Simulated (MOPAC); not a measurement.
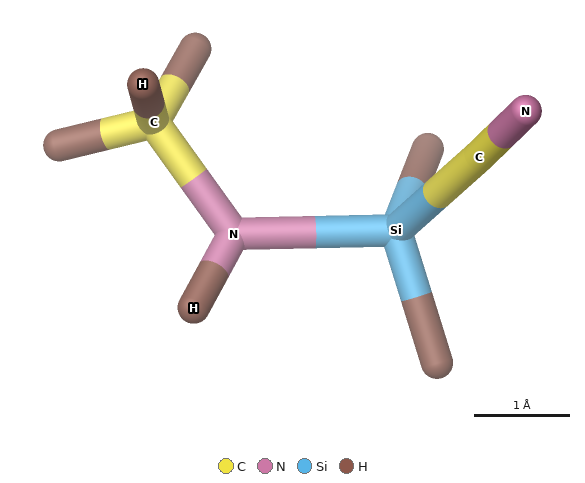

Fig. 1: The structure as given in the input (stick view, seen at a tilt). Bond lengths as drawn: C–H 1.09 to 1.10 Å, C–N 1.15 to 1.45 Å, C–Si 1.88 Å, H–N 1.01 Å, H–Si 1.46 Å and N–Si 1.71 Å.

**Run report: C2H6N2Si, geometry relaxation (part 1 of 2)**

The run: geometry relaxation of C2H6N2Si. Method and program: PM6, closed shell (MOPAC 23.2.5).

The geometry comes from this level: GFN2-xTB.

Input (job.mop):
```
LBFGS SINGLET CYCLES=200 PM6 THREADS=1 AUX(PRECISION=6)


C  -1.06770 1 -0.80380 1  0.89330 1
N   0.27570 1 -0.27650 1  0.81800 1
Si  1.07720 1  0.13350 1 -0.64050 1
C   0.28580 1  1.57020 1 -1.55880 1
N  -0.22490 1  2.44770 1 -2.09060 1
H  -1.82580 1 -0.01310 1  0.92060 1
H  -1.25610 1 -1.42430 1  0.01960 1
H  -1.17720 1 -1.41900 1  1.78850 1
H   0.52410 1  0.22420 1  1.65790 1
H   2.41700 1  0.56840 1 -0.25880 1
H   0.97180 1 -1.00730 1 -1.54930 1
```

File mol.sdf:
```

     RDKit          3D

 11 10  0  0  0  0  0  0  0  0999 V2000
   -1.0677   -0.8038    0.8933 C   0  0  0  0  0  0  0  0  0  0  0  0
    0.2757   -0.2765    0.8180 N   0  0  0  0  0  0  0  0  0  0  0  0
    1.0772    0.1335   -0.6405 Si  0  0  0  0  0  4  0  0  0  0  0  0
    0.2858    1.5702   -1.5588 C   0  0  0  0  0  0  0  0  0  0  0  0
   -0.2249    2.4477   -2.0906 N   0  0  0  0  0  0  0  0  0  0  0  0
   -1.8258   -0.0131    0.9206 H   0  0  0  0  0  0  0  0  0  0  0  0
   -1.2561   -1.4243    0.0196 H   0  0  0  0  0  0  0  0  0  0  0  0
   -1.1772   -1.4190    1.7885 H   0  0  0  0  0  0  0  0  0  0  0  0
    0.5241    0.2242    1.6579 H   0  0  0  0  0  0  0  0  0  0  0  0
    2.4170    0.5684   -0.2588 H   0  0  0  0  0  0  0  0  0  0  0  0
    0.9718   -1.0073   -1.5493 H   0  0  0  0  0  0  0  0  0  0  0  0
  2  1  1  0
  3  2  1  0
  4  3  1  0
  5  4  3  0
  6  1  1  0
  7  1  1  0
  8  1  1  0
  9  2  1  0
 10  3  1  0
 11  3  1  0
M  END
$$$$
```

Command:
```bash
obabel mol.sdf -omop -xk "LBFGS SINGLET CYCLES=200 PM6 THREADS=1 AUX(PRECISION=6)" -O job.mop
mopac job.mop
```

Output:
```
MOPAC v23.2.5
PM6 CALCULATION RESULTS

 *  PM6        - The PM6 Hamiltonian to be used
 *  SINGLET    - SPIN STATE DEFINED AS A SINGLET
 *  LBFGS      - USE THE LBFGS GEOMETRY OPTIMIZER
 *  THREADS=1  - MULTI-THREADING NOT USED
 *  CYCLES=    - DO A MAXIMUM OF 200 STEPS
 *  AUX        - OUTPUT AUXILIARY INFORMATION
LBFGS SINGLET CYCLES=200 PM6 THREADS=1 AUX(PRECISION=6)

   ATOM   CHEMICAL          X               Y               Z
  NUMBER   SYMBOL      (ANGSTROMS)     (ANGSTROMS)     (ANGSTROMS)

     1       C         -1.06770000  *  -0.80380000  *   0.89330000  *
     2       N          0.27570000  *  -0.27650000  *   0.81800000  *
     3      Si          1.07720000  *   0.13350000  *  -0.64050000  *
     4       C          0.28580000  *   1.57020000  *  -1.55880000  *
     5       N         -0.22490000  *   2.44770000  *  -2.09060000  *
     6       H         -1.82580000  *  -0.01310000  *   0.92060000  *
     7       H         -1.25610000  *  -1.42430000  *   0.01960000  *
     8       H         -1.17720000  *  -1.41900000  *   1.78850000  *
     9       H          0.52410000  *   0.22420000  *   1.65790000  *
    10       H          2.41700000  *   0.56840000  *  -0.25880000  *
    11       H          0.97180000  *  -1.00730000  *  -1.54930000  *

          CARTESIAN COORDINATES

    NO.       ATOM           X           Y           Z

     1         C         -1.0677     -0.8038      0.8933
     2         N          0.2757     -0.2765      0.8180
     3        Si          1.0772      0.1335     -0.6405
     4         C          0.2858      1.5702     -1.5588
     5         N         -0.2249      2.4477     -2.0906
     6         H         -1.8258     -0.0131      0.9206
     7         H         -1.2561     -1.4243      0.0196
     8         H         -1.1772     -1.4190      1.7885
     9         H          0.5241      0.2242      1.6579
    10         H          2.4170      0.5684     -0.2588
    11         H          0.9718     -1.0073     -1.5493

           Empirical Formula: C2 H6 N2 Si  =    11 atoms

      MOLECULAR POINT GROUP   :   C1

 SINGLET STATE CALCULATION

      RHF CALCULATION, NO. OF DOUBLY OCCUPIED LEVELS = 14

          Geometry optimization using L-BFGS
 CYCLE:     1 TIME:   0.004 TIME LEFT:  2.00D  GRAD.:    80.591 HEAT:  7.741829
 CYCLE:     2 TIME:   0.000 TIME LEFT:  2.00D  GRAD.:    77.375 HEAT:  7.677996
 CYCLE:     3 TIME:   0.004 TIME LEFT:  2.00D  GRAD.:    35.357 HEAT:  6.527131
 CYCLE:     4 TIME:   0.004 TIME LEFT:  2.00D  GRAD.:    77.272 HEAT:  7.678006
 CYCLE:     5 TIME:   0.000 TIME LEFT:  2.00D  GRAD.:    76.980 HEAT:  7.653912
 CYCLE:     6 TIME:   0.004 TIME LEFT:  2.00D  GRAD.:   116.571 HEAT:  6.697491
 CYCLE:     7 TIME:   0.004 TIME LEFT:  2.00D  GRAD.:    17.759 HEAT:  5.481042
 CYCLE:     8 TIME:   0.000 TIME LEFT:  2.00D  GRAD.:    16.518 HEAT:  5.444746
 CYCLE:     9 TIME:   0.004 TIME LEFT:  2.00D  GRAD.:    15.657 HEAT:  5.058811
 CYCLE:    10 TIME:   0.004 TIME LEFT:  2.00D  GRAD.:    16.781 HEAT:  4.880216
 CYCLE:    11 TIME:   0.000 TIME LEFT:  2.00D  GRAD.:     8.903 HEAT:  4.747742
 CYCLE:    12 TIME:   0.004 TIME LEFT:  2.00D  GRAD.:     5.811 HEAT:  4.654910
 CYCLE:    13 TIME:   0.004 TIME LEFT:  2.00D  GRAD.:     5.133 HEAT:  4.593160
 CYCLE:    14 TIME:   0.000 TIME LEFT:  2.00D  GRAD.:     4.567 HEAT:  4.524692
 CYCLE:    15 TIME:   0.004 TIME LEFT:  2.00D  GRAD.:     7.021 HEAT:  4.511052
 CYCLE:    16 TIME:   0.000 TIME LEFT:  2.00D  GRAD.:     2.442 HEAT:  4.493425
 CYCLE:    17 TIME:   0.004 TIME LEFT:  2.00D  GRAD.:     1.984 HEAT:  4.487566
 CYCLE:    18 TIME:   0.004 TIME LEFT:  2.00D  GRAD.:     2.628 HEAT:  4.471659
 CYCLE:    19 TIME:   0.000 TIME LEFT:  2.00D  GRAD.:     4.562 HEAT:  4.453517
 CYCLE:    20 TIME:   0.004 TIME LEFT:  2.00D  GRAD.:     7.907 HEAT:  4.433634
 CYCLE:    21 TIME:   0.004 TIME LEFT:  2.00D  GRAD.:     2.844 HEAT:  4.414279
 CYCLE:    22 TIME:   0.000 TIME LEFT:  2.00D  GRAD.:     3.352 HEAT:  4.402267
 CYCLE:    23 TIME:   0.004 TIME LEFT:  2.00D  GRAD.:     3.241 HEAT:  4.386812
 CYCLE:    24 TIME:   0.004 TIME LEFT:  2.00D  GRAD.:     6.293 HEAT:  4.373865
 CYCLE:    25 TIME:   0.000 TIME LEFT:  2.00D  GRAD.:     2.373 HEAT:  4.357859
 CYCLE:    26 TIME:   0.004 TIME LEFT:  2.00D  GRAD.:     2.264 HEAT:  4.349847
 CYCLE:    27 TIME:   0.004 TIME LEFT:  2.00D  GRAD.:     2.087 HEAT:  4.344679
 CYCLE:    28 TIME:   0.000 TIME LEFT:  2.00D  GRAD.:     1.922 HEAT:  4.338742
 CYCLE:    29 TIME:   0.004 TIME LEFT:  2.00D  GRAD.:     3.245 HEAT:  4.343320
 CYCLE:    30 TIME:   0.004 TIME LEFT:  2.00D  GRAD.:     1.216 HEAT:  4.335889
 CYCLE:    31 TIME:   0.000 TIME LEFT:  2.00D  GRAD.:     1.736 HEAT:  4.336688
 CYCLE:    32 TIME:   0.004 TIME LEFT:  2.00D  GRAD.:     1.165 HEAT:  4.332365
 CYCLE:    33 TIME:   0.004 TIME LEFT:  2.00D  GRAD.:     2.271 HEAT:  4.327218
 CYCLE:    34 TIME:   0.000 TIME LEFT:  2.00D  GRAD.:     6.967 HEAT:  4.328591
 CYCLE:    35 TIME:   0.004 TIME LEFT:  2.00D  GRAD.:     2.488 HEAT:  4.321767
 CYCLE:    36 TIME:   0.004 TIME LEFT:  2.00D  GRAD.:     2.109 HEAT:  4.316006
 CYCLE:    37 TIME:   0.004 TIME LEFT:  2.00D  GRAD.:     2.714 HEAT:  4.312609
 CYCLE:    38 TIME:   0.000 TIME LEFT:  2.00D  GRAD.:     4.136 HEAT:  4.306711
 CYCLE:    39 TIME:   0.004 TIME LEFT:  2.00D  GRAD.:     2.931 HEAT:  4.303859
 CYCLE:    40 TIME:   0.004 TIME LEFT:  2.00D  GRAD.:     1.714 HEAT:  4.296740
 CYCLE:    41 TIME:   0.000 TIME LEFT:  2.00D  GRAD.:     2.360 HEAT:  4.291642
 CYCLE:    42 TIME:   0.004 TIME LEFT:  2.00D  GRAD.:     6.840 HEAT:  4.288329
 CYCLE:    43 TIME:   0.004 TIME LEFT:  2.00D  GRAD.:     2.042 HEAT:  4.275931
 CYCLE:    44 TIME:   0.000 TIME LEFT:  2.00D  GRAD.:     1.132 HEAT:  4.271769
 CYCLE:    45 TIME:   0.004 TIME LEFT:  2.00D  GRAD.:     1.736 HEAT:  4.263385
 CYCLE:    46 TIME:   0.004 TIME LEFT:  2.00D  GRAD.:     1.908 HEAT:  4.256710
 CYCLE:    47 TIME:   0.000 TIME LEFT:  2.00D  GRAD.:     4.891 HEAT:  4.248372
 CYCLE:    48 TIME:   0.004 TIME LEFT:  2.00D  GRAD.:     3.335 HEAT:  4.242942
 CYCLE:    49 TIME:   0.004 TIME LEFT:  2.00D  GRAD.:     1.418 HEAT:  4.242046
 CYCLE:    50 TIME:   0.000 TIME LEFT:  2.00D  GRAD.:     1.164 HEAT:  4.241334
 CYCLE:    51 TIME:   0.004 TIME LEFT:  2.00D  GRAD.:     3.114 HEAT:  4.240759
 CYCLE:    52 TIME:   0.004 TIME LEFT:  2.00D  GRAD.:     2.346 HEAT:  4.233600
 CYCLE:    53 TIME:   0.000 TIME LEFT:  2.00D  GRAD.:     1.040 HEAT:  4.229264
 CYCLE:    54 TIME:   0.004 TIME LEFT:  2.00D  GRAD.:     2.182 HEAT:  4.223336
 CYCLE:    55 TIME:   0.004 TIME LEFT:  2.00D  GRAD.:     1.699 HEAT:  4.221510
 CYCLE:    56 TIME:   0.000 TIME LEFT:  2.00D  GRAD.:     0.933 HEAT:  4.220448

 -------------------------------------------------------------------------------
 LBFGS SINGLET CYCLES=200 PM6 THREADS=1 AUX(PRECISION=6)

     HERBERTS TEST WAS SATISFIED IN BFGS
     SCF FIELD WAS ACHIEVED

                              PM6 CALCULATION

          FINAL HEAT OF FORMATION =          4.22045 KCAL/MOL =      17.65835 KJ/MOL

          COSMO AREA              =        134.54 SQUARE ANGSTROMS
          COSMO VOLUME            =        122.52 CUBIC ANGSTROMS

          GRADIENT NORM           =          0.93333          =       0.28141 PER ATOM
          IONIZATION POTENTIAL    =          9.936960 EV
          HOMO LUMO ENERGIES (EV) =         -9.937 -0.277
          NO. OF FILLED LEVELS    =         14
          MOLECULAR WEIGHT        =         86.1683         POINT GROUP:  C1

          MOLECULAR DIMENSIONS (Angstroms)

            Atom       Atom       Distance
            H     8    N     5     5.79677
            H     6    H    10     4.03283
            H     9    H    11     3.12956

          SCF CALCULATIONS        =         57

          WALL-CLOCK TIME         =      0.152 SECONDS
          COMPUTATION TIME        =      0.153 SECONDS

   ATOM   CHEMICAL          X               Y               Z
  NUMBER   SYMBOL      (ANGSTROMS)     (ANGSTROMS)     (ANGSTROMS)

     1       C         -1.09249875  *  -0.84273982  *   0.93938353  *
     2       N          0.19188343  *  -0.11518517  *   0.81781336  *
     3      Si          1.04374039  *   0.18405657  *  -0.64601050  *
     4       C          0.35311057  *   1.57642080  *  -1.65651427  *
     5       N         -0.06778678  *   2.44779621  *  -2.29531102  *
     6       H         -1.91521860  *  -0.16031989  *   1.22013973  *
     7       H         -1.37508605  *  -1.33060452  *  -0.01231552  *
     8       H         -1.02351256  *  -1.63562368  *   1.70654131  *
     9       H          0.48088368  *   0.27672393  *   1.71677034  *
    10       H          2.40039442  *   0.58811025  *  -0.27042813  *
    11       H          1.00399024  *  -0.98863468  *  -1.52016882  *

                             CARTESIAN COORDINATES

   1    C       -1.092498747    -0.842739822     0.939383530
   2    N        0.191883428    -0.115185171     0.817813357
   3   Si        1.043740390     0.184056569    -0.646010504
   4    C        0.353110569     1.576420804    -1.656514272
   5    N       -0.067786777     2.447796210    -2.295311020
   6    H       -1.915218598    -0.160319895     1.220139728
   7    H       -1.375086051    -1.330604523    -0.012315517
   8    H       -1.023512556    -1.635623676     1.706541305
   9    H        0.480883680     0.276723933     1.716770338
  10    H        2.400394418     0.588110249    -0.270428126
  11    H        1.003990243    -0.988634678    -1.520168818

           Empirical Formula: C2 H6 N2 Si  =    11 atoms

      MOLECULAR POINT GROUP   :   C1

                  EIGENVALUES
 -31.12491 -30.81892 -24.09648 -19.78003 -17.07364 -15.85604 -15.16630 -14.16067
 -13.38566 -13.25702 -12.61443 -11.52731 -11.39953  -9.93696  -0.27742   0.38811
   0.52213   1.03404   1.51250   1.70612   2.54078   2.70712   3.17505   4.33114
   4.57202   4.78538   4.99889   5.04441   5.74111   6.28840   6.36987

              NET ATOMIC CHARGES AND DIPOLE CONTRIBUTIONS

  ATOM NO.   TYPE          CHARGE      No. of ELECS.   s-Pop       p-Pop       d-Pop
    1          C          -0.287525        4.2875     1.08290     3.20462
    2          N          -0.500964        5.5010     1.49099     4.00998
    3         Si           0.407446        3.5926     1.12117     1.62996     0.84142
    4          C          -0.134994        4.1350     1.24111     2.89388
    5          N          -0.198771        5.1988     1.80004     3.39873
    6          H           0.142799        0.8572     0.85720
    7          H           0.156806        0.8432     0.84319
    8          H           0.143622        0.8564     0.85638
    9          H           0.250445        0.7496     0.74956
   10          H           0.012886        0.9871     0.98711
   11          H           0.008251        0.9917     0.99175
 DIPOLE           X         Y         Z       TOTAL
 POINT-CHG.     0.637    -3.468     2.729     4.459
 HYBRID        -0.847     0.499     0.661     1.185
 SUM           -0.210    -2.969     3.391     4.512

          ATOMIC ORBITAL ELECTRON POPULATIONS

     Atom    s        px        py        pz      x^2-y^2     xz        z^2       yz        xy
    1  C   1.08290   0.94777   1.09048   1.16638
    2  N   1.49099   1.25442   1.51571   1.23984
    3 Si   1.12117   0.55362   0.60849   0.46786   0.19550   0.14499   0.10989   0.31861   0.07242
    4  C   1.24111   0.93144   1.00319   0.95925
    5  N   1.80004   1.08880   1.18003   1.12990
    6  H   0.85720
    7  H   0.84319
    8  H   0.85638
    9  H   0.74956
   10  H   0.98711
   11  H   0.99175

 *                    *
 * JOB ENDED NORMALLY *
 *                    *

 TOTAL JOB TIME:             0.16 SECONDS

 == MOPAC DONE ==
```

Trajectory as extended XYZ (Å, eV, eV/Å), 10 of the 56 frames kept, from step=0 to step=55:
```
11
Properties=species:S:1:pos:R:3:forces:R:3 step=0 energy=0.33572
C    -1.0677   -0.8038    0.8933   -0.8364  -0.3947   0.0993
N     0.2757   -0.2765    0.8180    1.1036   1.0314  -0.0523
Si    1.0772    0.1335   -0.6405   -0.0831   0.3225  -0.7579
C     0.2858    1.5702   -1.5588    0.8912  -1.5765   1.0579
N    -0.2249    2.4477   -2.0906   -0.6778   1.2183  -0.7920
H    -1.8258   -0.0131    0.9206   -0.3413   0.1790   0.0443
H    -1.2561   -1.4243    0.0196   -0.3964  -0.4751  -0.3793
H    -1.1772   -1.4190    1.7885   -0.2063  -0.3253   0.3133
H     0.5241    0.2242    1.6579    0.2535   0.0478   0.6030
H     2.4170    0.5684   -0.2588    0.1265  -0.0387  -0.0550
H     0.9718   -1.0073   -1.5493    0.1664   0.0114  -0.0813
```
